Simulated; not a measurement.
**MoWO4: random occupations of a lattice**

This session takes MoWO4 and sets out to place the elements on a lattice in several ways and compare the relaxed cells.

Program: an electronic-structure code. Level of theory: DFT PBE, scalar-relativistic, plane waves, PAW. These are calculated values, not measurements.

### Step 1. The system as given

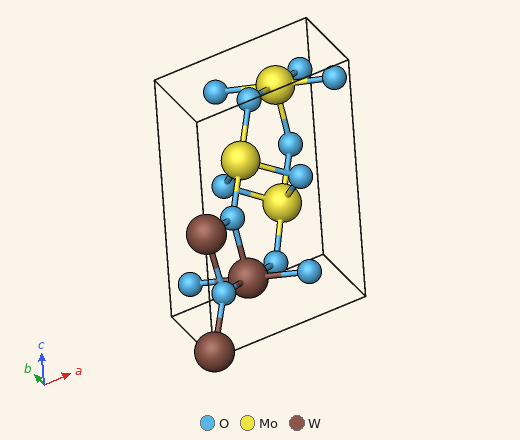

The starting structure, seen slightly off an axis (oxygen blue, molybdenum yellow, tungsten brown). Each atom of the cell is drawn once.

The sites of an ideal rutile lattice, at a guessed lattice constant, take 3 Mo, 3 W; 12 O (sublattices apart by semicolons), with a shake of 0.02 Å. Warren-Cowley parameters of the first shell (negative: unlike neighbours preferred): Mo-W -0.33. In a cell this small the draw can fall short of the order aimed at.

As a file:

```
O Mo W
1.0
     0.00000   -4.77811    3.10577
    -4.77811    0.00000    3.10577
    -4.77811   -4.77811   -3.10577
O Mo W
12 3 3
Cartesian
  -3.3306 -3.3097 -0.0073
  -3.2998 -3.3202 3.1201
  -8.1078 -8.0912 3.0965
  -1.4482 -1.4687 0.0030
  -6.2394 -6.2743 -0.0089
  -6.2420 -6.2408 3.0991
  -0.9128 -3.8686 1.5619
  -5.7549 -8.6734 1.5908
  -5.6943 -3.8258 1.5666
  -3.8235 -0.9259 1.5416
  -8.5945 -5.7007 1.5578
  -3.8647 -5.7528 1.5734
  -4.7562 -4.7520 0.0036
  -4.7806 -4.7700 3.0654
  -7.1532 -7.1939 1.5663
  -0.0539 -4.7587 3.1242
  -2.4081 -2.3586 1.5530
  -7.1531 -7.1409 4.6360
```

### Step 2. Relaxing on a coarse mesh

Cell and atoms move without symmetry, on a coarse mesh with loose thresholds.

input.yaml

```yaml
crystal:
  lattice:
    - [0.0, -4.77811268, 3.10577324]
    - [-4.77811268, 0.0, 3.10577324]
    - [-4.77811268, -4.77811268, -3.10577324]
  atoms:
    - { symbol: O, position: [0.2286617022, 0.2330160578, 0.4640270079] }
    - { symbol: O, position: [0.567926041, 0.5636566051, 0.1269569932] }
    - { symbol: O, position: [0.895633578, 0.8991128745, 0.7977466998] }
    - { symbol: O, position: [0.104216846, 0.0999287759, 0.2031675529] }
    - { symbol: O, position: [0.4391860518, 0.4319009104, 0.8739379011] }
    - { symbol: O, position: [0.7679132867, 0.7681584305, 0.5382114189] }
    - { symbol: O, position: [0.6437104898, 0.0251107482, 0.1659308193] }
    - { symbol: O, position: [0.9794091711, 0.3686098533, 0.8358245353] }
    - { symbol: O, position: [0.3046852519, 0.6957435335, 0.4960090561] }
    - { symbol: O, position: [0.0279008108, 0.6343394642, 0.1658684145] }
    - { symbol: O, position: [0.3630126278, 0.9686500976, 0.830069528] }
    - { symbol: O, position: [0.7019222961, 0.3067620898, 0.5020687838] }
    - { symbol: Mo, position: [0.331603113, 0.3324904475, 0.6629219247] }
    - { symbol: Mo, position: [0.6610163058, 0.6632452202, 0.3372753532] }
    - { symbol: Mo, position: [0.6728101248, 0.6642893949, 0.8327816509] }
    - { symbol: W, position: [0.9955105712, 0.0108536974, 0.0004228197] }
    - { symbol: W, position: [0.3277606505, 0.3381323637, 0.1658617985] }
    - { symbol: W, position: [0.9948808128, 0.9974407293, 0.4996151793] }
  symmetry: { detect: false }
basis:
  ecutwfc: 420
kpoints:
  mp_grid: { grid: [3, 3, 2], shift: [0.0, 0.0, 0.5] }
hamiltonian:
  xc: pbe
scf:
  occupations: { method: gaussian, width: 0.1 }
  lower_state_search: "off"
output:
  forces: true
  stress: true
  eigenvalues: true
relax:
  adjacent_minimum: "off"
  f_tol: 0.04
  max_steps: 50
  cell: { stress_tol: 0.3 }
```

Run with:

```
$ dft run input.yaml --threads 4 --pin off --max-ram 9216MiB --backend cpu --events-out ev --progress --plain --runs-dir out
```

The program printed (excerpt; [...] marks lines left out):

```text
Warning: RAYON_NUM_THREADS=4 ignored (pool sized by the plan → 4); use --threads N
[...]
Pseudopotentials: kind: paw
Pseudopotential: O, paw, valence charge 6, recommended cutoff 420 eV (normal), O.paw
Pseudopotential: Mo, paw, valence charge 14, recommended cutoff 420 eV (normal), Mo.paw
Pseudopotential: W, paw, valence charge 14, recommended cutoff 420 eV (normal), W.paw
Functional definition: PBE
[...]
Crystal: 18 atoms, lattice volume = 212.718 Å³
Basis set: ecut = 420 eV, 4169 PW (Γ), exchange–correlation on 80×80×100 points (8 copies of the dense FFT grid, shifted against one another)
Bands: 96, of which v1, the nominal top of the filled ones, is band 78 counted from 1 (77 counted from 0)
Symmetry: 1 space group operations
[...]
relax step   1: F+E_penalty+E_count = -52832.31382236 eV  Δ(F+E_penalty+E_count) = +0.000e0 eV  max|allowed force component| = 1.581e0 eV/Å  Δτ_max = 0.0000 Å  P = -6.893 GPa  Ω = 212.718 Å³  (9 SCF iters, dr2 threshold 1.00e-7 eV, accepted)
[...]
relax step   5: F+E_penalty+E_count = -52835.90933132 eV  Δ(F+E_penalty+E_count) = -1.775e-1 eV  max|allowed force component| = 3.376e-1 eV/Å  Δτ_max = 0.0418 Å  P = +0.203 GPa  Ω = 201.334 Å³  energy of the carried Pulay correction = +4.981e-2 eV  (9 SCF iters, accepted)
[...]
relax step   6: F+E_penalty+E_count = -52835.91604433 eV  Δ(F+E_penalty+E_count) = -6.713e-3 eV  max|allowed force component| = 3.312e-2 eV/Å  Δτ_max = 0.0208 Å  P = +0.088 GPa  Ω = 201.426 Å³  energy of the carried Pulay correction = +4.939e-2 eV  (6 SCF iters, dr2 threshold 1.80e-6 eV, accepted)
[...]
```

[end of part 1 of 4]

Wall-clock times with 18 atoms in the input: PBE cell relaxation (2 runs), 15 to 17 s each; PBE single point (2 runs), 22 to 25 s each. They ran on 4 threads of AMD EPYC 9R45 (Zen 5). This isn't a like-for-like benchmark. The hosts were shared, so the times are rough. The program was a development build.
